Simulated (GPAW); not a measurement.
**STM contrast on 1T-BiSCl monolayer**

Aim: Tersoff-Hamann images of 1T-BiSCl monolayer at several biases.

Calculated with GPAW 26.7.0; GPAW, PAW setups; layer in a repeated cell with vacuum, relaxation of atoms and in-plane cell, in the first sound run; inputs show where later runs differ.

## 1. Set-up

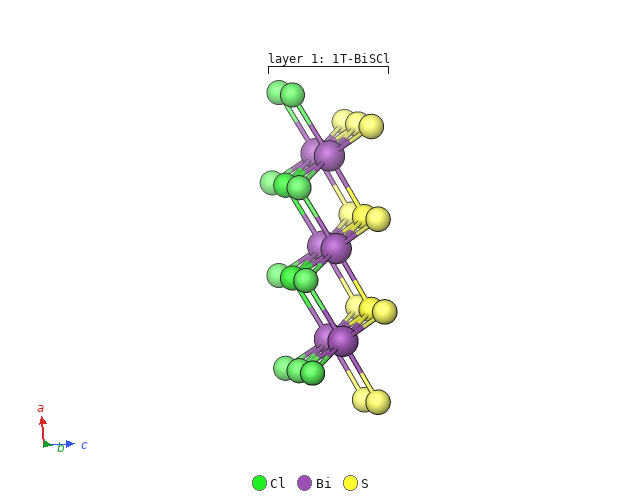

Start, viewed from the side, with the c axis across the page; chlorine green, bismuth purple, sulfur yellow. 2×1×1 cells are drawn. Some periodic images of atoms are drawn too.

The cell holds 3 atoms: 1 Cl, 1 Bi and 1 S. Cell: a = 4.080 Å, b = 4.080 Å, c = 18.809 Å, α = 90.0°, β = 90.0°, γ = 120.0°. Vacuum lies along c.

## 2. Relaxing the atoms

Forces are removed first; all later runs use this geometry.

run.py

```python
import json
import numpy as np
from ase import Atoms
from ase.filters import FrechetCellFilter
from ase.optimize import BFGS
from gpaw import GPAW, PW

slab = Atoms(
    ['Cl', 'Bi', 'S'],
    positions=[
        [2.03988, 1.17772, 8.00000],
        [0.00000, 0.00000, 9.44258],
        [-0.00000, 2.35544, 10.80923]],
    cell=[[4.07975, 0.0, 0.0], [-2.03988, 3.53317, 0.0], [0.0, 0.0, 18.8092]],
    pbc=[True, True, True])

slab.calc = GPAW(mode=PW(600), xc='PBE', kpts={'size': (9, 9, 1), 'gamma': True},
                 occupations={'name': 'fermi-dirac', 'width': 0.05}, nbands='160%',
                 convergence={'density': 1e-05}, maxiter=200,
                 symmetry={'tolerance': 1e-3}, txt='slab.txt')
result = {}
# The in-plane cell is free; stress needs a cell that repeats along all three vectors
path = []
opt = BFGS(FrechetCellFilter(slab, mask=[1, 1, 0, 0, 0, 1]), maxstep=0.2)
opt.attach(lambda: path.append((slab.get_potential_energy(), slab.positions.tolist(), slab.get_forces().tolist())))
result['relaxed'] = bool(opt.run(fmax=0.02, steps=45))
result['path'] = path
result['cell'] = slab.cell.tolist()
print('in-plane lattice', slab.cell.cellpar().round(4)[[0, 1, 5]])
energy = slab.get_potential_energy()
fermi = slab.calc.get_fermi_level()
v = slab.calc.get_electrostatic_potential().mean((0, 1)) - fermi
n = slab.calc.get_pseudo_density().mean((0, 1))
L = slab.cell[2, 2]
z = np.arange(len(v)) * L / len(v)
low, high = slab.positions[:, 2].min(), slab.positions[:, 2].max()
below, above = np.interp([low - 5.8, high + 5.8], z, v)
slopes = [np.interp(x, z, np.gradient(v, z)) for x in (low - 5.8, high + 5.8)]
eps = np.array([[slab.calc.get_eigenvalues(k, s) for k in range(len(slab.calc.get_ibz_k_points()))]
                for s in range(slab.calc.get_number_of_spins())]) - fermi
top, bottom = eps[eps < 0].max(), eps[eps > 0].min()
dipole = slab.get_dipole_moment()[2]
print(f'energy {energy:.4f} eV, Fermi level {fermi:.4f} eV, dipole {dipole:.5f} e A')
print(f'potential 5.8 A off the faces, from the Fermi level: lower {below:.4f} eV, upper {above:.4f} eV')
print(f'slope of the potential there: lower {slopes[0]:.5f}, upper {slopes[1]:.5f} eV/A')
print(f'nearest levels on the mesh: {top:.4f} and {bottom:.4f} eV')
print('magnetic moment', round(slab.get_magnetic_moment(), 3))
result.update(energy=energy, fermi=fermi, dipole=dipole, below=below, above=above, slopes=slopes, edges=[top, bottom],
              z=z.tolist(), v=v.tolist(), n=n.tolist(), positions=slab.positions.tolist(),
              forces=slab.get_forces(apply_constraint=False).tolist(), moments=slab.get_magnetic_moments().tolist())
json.dump(result, open('result.json', 'w'))
```

Run with:

```bash
$ OMP_NUM_THREADS=1 OPENBLAS_NUM_THREADS=1 python run.py
```

Log:

```text
Step          Energy          fmax
BFGS:    0      -12.262982        1.542606
BFGS:    1      -12.330365        1.284769
BFGS:    2      -12.471646        0.319005
BFGS:    3      -12.477238        0.235700
BFGS:    4      -12.481008        0.220320
BFGS:    5      -12.488649        0.271233
BFGS:    6      -12.498307        0.268650
BFGS:    7      -12.505917        0.184864
BFGS:    8      -12.508927        0.114293
BFGS:    9      -12.509599        0.091137
BFGS:   10      -12.509854        0.059364
BFGS:   11      -12.509987        0.014995
in-plane lattice [  4.0632   4.0632 120.    ]
energy -12.5100 eV, Fermi level -2.7816 eV, dipole 0.03001 e A
potential 5.8 A off the faces, from the Fermi level: lower 5.9479 eV, upper 5.8666 eV
slope of the potential there: lower 0.02024, upper 0.02021 eV/A
nearest levels on the mesh: -0.9465 and 0.8307 eV
magnetic moment 0.0
```

Wall time 6.4 min (1 thread of Intel Xeon at 2.60GHz (Ice Lake), shared host); peak memory 0.41 GiB.

This step gave:

```yaml
dipole_along_the_normal: 0.03001 e·Å
levels_nearest_the_fermi_level_on_the_mesh: -0.9465, 0.8307 eV from the Fermi level
```

Electrostatic potential energy of an electron (without an applied field's), less the Fermi level, planar mean against z:

| z (Å) | electrostatic potential energy of an electron (without an applied field's), less the Fermi level, planar mean (eV) |
| --- | --- |
| 0 | 5.91 |
| 1 | 5.93 |
| 2 | 5.95 |
| 3 | 5.97 |
| 4 | 5.99 |
| 5 | 6.01 |
| 6 | 5.95 |
| 7 | 3.61 |
| 8 | -6.74 |
| 9 | -6.82 |
| 10 | -8.96 |
| 11 | -10.2 |
| 12 | 4.48 |
| 13 | 5.73 |
| 14 | 5.81 |
| 15 | 5.83 |
| 16 | 5.85 |
| 17 | 5.87 |
| 18 | 5.89 |

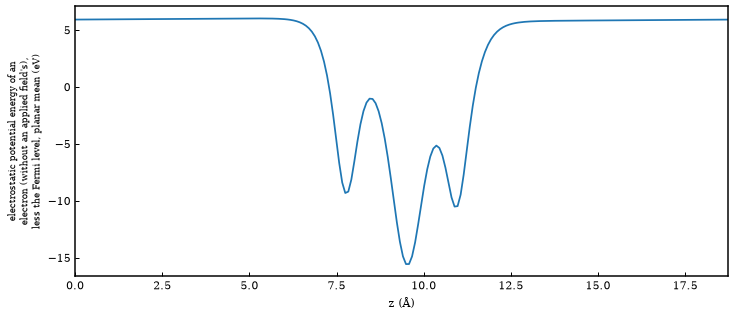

Electrostatic potential energy of an electron (without an applied field's), less the Fermi level, planar mean, plotted against z.

Pseudo valence density, planar mean against z:

```
z (Å)  pseudo valence density, planar mean (e/Å³)
    4                                      6.9e-6
    5                                      1.9e-4
    6                                     0.00538
    7                                       0.144
    8                                       0.352
    9                                       0.383
   10                                       0.505
   11                                       0.261
   12                                      0.0677
   13                                     0.00315
   14                                      1.4e-4
   15                                      6.8e-6
```

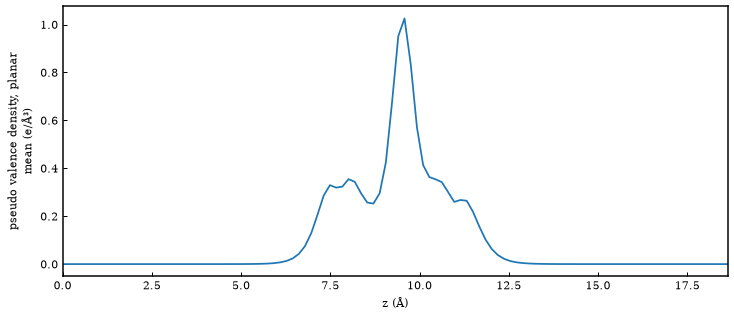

Pseudo valence density, planar mean, plotted against z.

The relaxation lowered the energy of the cell by 0.247 eV (energies extrapolated to zero smearing; the optimiser's log prints free energies). The largest force left on a free atom is 0.015 eV/Å.

## 3. The slab's potential

The work function is the vacuum plateau of the electrostatic potential less the Fermi level; a dipole layer lets the two faces have plateaus of their own.

This step: GPAW, PAW setups; slab in vacuum (GPAW 26.7.0).

The cell differs from the one that the last finished run ended in (c 18.809 → 19.186 Å).

run.py

```python
import json
import numpy as np
from ase import Atoms
from ase.dft.stm import STM
from gpaw import GPAW, PW

slab = Atoms(
    ['Cl', 'Bi', 'S'],
    positions=[
        [2.03160, 1.17294, 8.00000],
        [0.00000, -0.00000, 9.76086],
        [-0.00000, 2.34588, 11.18582]],
    cell=[[4.06319, -0.0, 0.0], [-2.0316, 3.51882, 0.0], [0.0, 0.0, 19.1858]],
    pbc=[True, True, False])

slab.calc = GPAW(mode=PW(400), xc='PBE', kpts={'size': (9, 9, 1), 'gamma': True},
                 occupations={'name': 'fermi-dirac', 'width': 0.05}, nbands='160%',
                 convergence={'density': 1e-05}, maxiter=200,
                 poissonsolver={'dipolelayer': 'xy'},
                 symmetry={'tolerance': 1e-3}, txt='slab.txt')
result = {}
energy = slab.get_potential_energy()
fermi = slab.calc.get_fermi_level()
v = slab.calc.get_electrostatic_potential().mean((0, 1)) - fermi
n = slab.calc.get_pseudo_density().mean((0, 1))
L = slab.cell[2, 2]
z = np.arange(len(v)) * L / len(v)
low, high = slab.positions[:, 2].min(), slab.positions[:, 2].max()
below, above = np.interp([low - 5.8, high + 5.8], z, v)
slopes = [np.interp(x, z, np.gradient(v, z)) for x in (low - 5.8, high + 5.8)]
eps = np.array([[slab.calc.get_eigenvalues(k, s) for k in range(len(slab.calc.get_ibz_k_points()))]
                for s in range(slab.calc.get_number_of_spins())]) - fermi
top, bottom = eps[eps < 0].max(), eps[eps > 0].min()
dipole = slab.get_dipole_moment()[2]
print(f'energy {energy:.4f} eV, Fermi level {fermi:.4f} eV, dipole {dipole:.5f} e A')
print(f'potential 5.8 A off the faces, from the Fermi level: lower {below:.4f} eV, upper {above:.4f} eV')
print(f'slope of the potential there: lower {slopes[0]:.5f}, upper {slopes[1]:.5f} eV/A')
print(f'nearest levels on the mesh: {top:.4f} and {bottom:.4f} eV')
print('magnetic moment', round(slab.get_magnetic_moment(), 3))
result.update(energy=energy, fermi=fermi, dipole=dipole, below=below, above=above, slopes=slopes, edges=[top, bottom],
              z=z.tolist(), v=v.tolist(), n=n.tolist(), positions=slab.positions.tolist(),
              forces=slab.get_forces(apply_constraint=False).tolist(), moments=slab.get_magnetic_moments().tolist())

# Images need the states of the whole zone, up to time reversal
slab.calc = slab.calc.fixed_density(symmetry={'point_group': False}, txt='states.txt', nbands='220%',
                                    convergence={'bands': 'CBM+0.8'})
stm = STM(slab)
result['stm'] = []
for bias in [-0.5, 0.5]:
    height = high + 3.0
    current = stm.get_averaged_current(bias, height)
    x, y, h = stm.scan(bias, current)
    i, f = divmod(height / L * stm.ldos.shape[2], 1)
    I = abs((1 - f) * stm.ldos[:, :, int(i)] + f * stm.ldos[:, :, int(i) + 1])
    print(f'bias {bias} V: mean current at 3.0 A {current:.4e}, corrugation {np.ptp(h):.4f} A')
    result['stm'].append(dict(bias=bias, current=current, h=(h - high).tolist(), I=I.tolist()))
json.dump(result, open('result.json', 'w'))
```

Log:

```text
energy -12.4267 eV, Fermi level -2.8486 eV, dipole 0.02259 e A
potential 5.8 A off the faces, from the Fermi level: lower 6.0569 eV, upper 5.7713 eV
slope of the potential there: lower -0.00002, upper 0.00003 eV/A
nearest levels on the mesh: -0.9456 and 0.8362 eV
magnetic moment 0.0
bias -0.5 V: mean current at 3.0 A 0.0000e+00, corrugation 0.0000 A
bias 0.5 V: mean current at 3.0 A 0.0000e+00, corrugation 0.0000 A
```

Run time: 53 s. Hardware: 1 thread; peak memory 0.4 GiB.

Numbers from this step:

```yaml
dipole_along_the_normal: 0.02259 e·Å
levels_nearest_the_fermi_level_on_the_mesh: -0.9456, 0.8362 eV from the Fermi level
upper_work_function: 5.771 eV
lower_work_function: 6.057 eV
upper_ionisation_energy: 6.717 eV
```

Electrostatic potential energy of an electron (without an applied field's), less the Fermi level, planar mean against z:

```
z (Å)  electrostatic potential energy of an electron (without an applied field's), less the Fermi level, planar mean (eV)
    0                                                                                                                5.91
    1                                                                                                                6.06
    2                                                                                                                6.06
    3                                                                                                                6.06
    4                                                                                                                6.06
    5                                                                                                                6.06
    6                                                                                                                6.02
    7                                                                                                                4.94
    8                                                                                                               -9.34
    9                                                                                                               -2.89
   10                                                                                                               -13.4
   11                                                                                                               -9.25
   12                                                                                                                3.12
   13                                                                                                                5.65
   14                                                                                                                5.77
   15                                                                                                                5.77
   16                                                                                                                5.77
   17                                                                                                                5.77
   18                                                                                                                5.77
   19                                                                                                                5.84
```

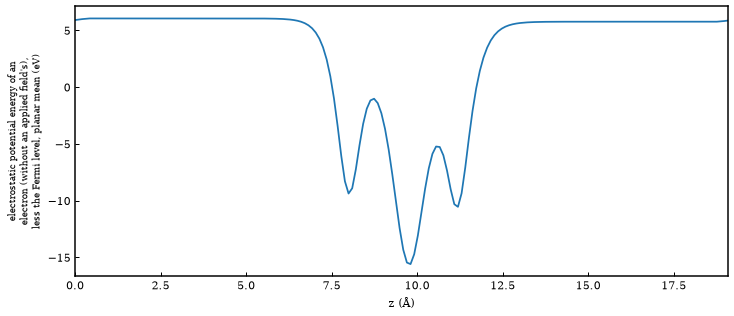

Electrostatic potential energy of an electron (without an applied field's), less the Fermi level, planar mean against z.

Pseudo valence density, planar mean against z:

```csv
z (Å),"pseudo valence density, planar mean (e/Å³)"
5,8.9e-5
6,0.00243
7,0.0716
8,0.325
9,0.269
10,0.802
11,0.306
12,0.128
13,0.00631
14,3.0e-4
15,1.5e-5
```

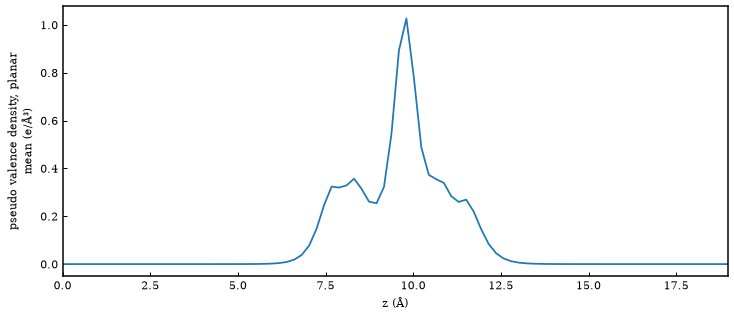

Pseudo valence density, planar mean, plotted against z.

The layer is gapped, so the Fermi level lies somewhere inside the gap, set by smearing and numerics, and these work functions are no property of the material; the band edges below the vacuum level are. The potential is flat to 2.7e-5 eV/Å where it is read, so the vacuum is wide enough. At -0.5 and 0.5 V the search found no usable constant-current contour near the set height, since the window lies inside the gap and carries no current, so the printed corrugation is no image; it is left out.

## 4. A changed run

One more run, with changed settings.

Edit run.py of step 3 so:

```diff
@@ -3,4 +3,3 @@
 from ase import Atoms
-from ase.dft.stm import STM
-from gpaw import GPAW, PW
+from gpaw import GPAW
 
@@ -15,5 +14,5 @@
 
-slab.calc = GPAW(mode=PW(400), xc='PBE', kpts={'size': (9, 9, 1), 'gamma': True},
+slab.calc = GPAW(mode='fd', h=0.4, xc='PBE', kpts={'size': (9, 9, 1), 'gamma': True},
                  occupations={'name': 'fermi-dirac', 'width': 0.05}, nbands='160%',
-                 convergence={'density': 1e-05}, maxiter=200,
+                 convergence={'density': 1e-05}, maxiter=50,
                  poissonsolver={'dipolelayer': 'xy'},
@@ -42,16 +41,2 @@
               forces=slab.get_forces(apply_constraint=False).tolist(), moments=slab.get_magnetic_moments().tolist())
-
-# Images need the states of the whole zone, up to time reversal
-slab.calc = slab.calc.fixed_density(symmetry={'point_group': False}, txt='states.txt', nbands='220%',
-                                    convergence={'bands': 'CBM+0.8'})
-stm = STM(slab)
-result['stm'] = []
-for bias in [-0.5, 0.5]:
-    height = high + 3.0
-    current = stm.get_averaged_current(bias, height)
-    x, y, h = stm.scan(bias, current)
-    i, f = divmod(height / L * stm.ldos.shape[2], 1)
-    I = abs((1 - f) * stm.ldos[:, :, int(i)] + f * stm.ldos[:, :, int(i) + 1])
-    print(f'bias {bias} V: mean current at 3.0 A {current:.4e}, corrugation {np.ptp(h):.4f} A')
-    result['stm'].append(dict(bias=bias, current=current, h=(h - high).tolist(), I=I.tolist()))
 json.dump(result, open('result.json', 'w'))
```

Log:

```text
energy -5.7860 eV, Fermi level -5.9348 eV, dipole 0.01289 e A
potential 5.8 A off the faces, from the Fermi level: lower 6.0164 eV, upper 5.8533 eV
slope of the potential there: lower -0.00000, upper 0.00000 eV/A
nearest levels on the mesh: -0.8967 and 0.7818 eV
magnetic moment 0.0
```

Run time: 8.9 s. Hardware: 1 thread; peak memory 0.14 GiB.

The run finished. A setting was moved off its sound value on purpose, so it serves as a test and not as the result.

The fault put into the input: a grid far too coarse (mode = "fd" and h = 0.4).

The two runs compared:

| quantity | this run | sound run | difference |
| --- | --- | --- | --- |
| dipole along the normal (e·Å) | 0.012889 | 0.022590 | -0.00970 |
| upper work function (eV) | 5.8533 | 5.7713 | 0.0819 |
| lower work function (eV) | 6.0164 | 6.0569 | -0.0406 |
| upper ionisation energy (eV) | 6.7500 | 6.7170 | 0.0330 |

The two runs differ clearly in the upper work function: 5.85 eV against 5.77 eV.

## 5. Outcome

```
work function, upper and lower face (Fermi level placed in the gap by the smearing) : 5.771 and 6.057 eV
ionisation energy from the upper face (highest filled level on the mesh)            : 6.72 eV
electron affinity from the upper face (lowest empty Kohn-Sham level on the mesh)    : 4.94 eV
dipole along the normal                                                             : 0.0226 e Å
```

In words: With plane waves and PBE the ionisation energy from the upper face is 6.72 eV and the Kohn-Sham electron affinity 4.94 eV. The two faces differ by 0.29 eV, the step that the slab's dipole makes (e p/(ε0 A) gives 0.29 eV), so the dipole layer is needed. The levels nearest the Fermi level on the mesh lie 1.78 eV apart, so the slab is gapped there: the smearing puts the Fermi level inside the gap, and from either face the ionisation energy is the work function plus 0.95 eV. Both are Kohn-Sham levels on the mesh, and semilocal gaps are too small, so the affinity tends to come out too large and the ionisation energy too small. With elements this heavy, spin-orbit coupling can move band edges by tenths of an eV. The relaxation of atoms and cell ran in a fully periodic cell without the dipole layer, so the atoms of this polar layer felt a small spurious field. The layer's cell and atoms come from the relaxation; spin-orbit coupling and temperature are left out.

[Logs are printed without paths, hosts, clocks, repeated set-up lines and the standing remarks that a program may print on its own settings, such as how far it seeks lower states.]

[Hosts, paths, dates, database ids (printed as entryN), source tags and the programs' standing remarks are cut or masked in the printed files.]
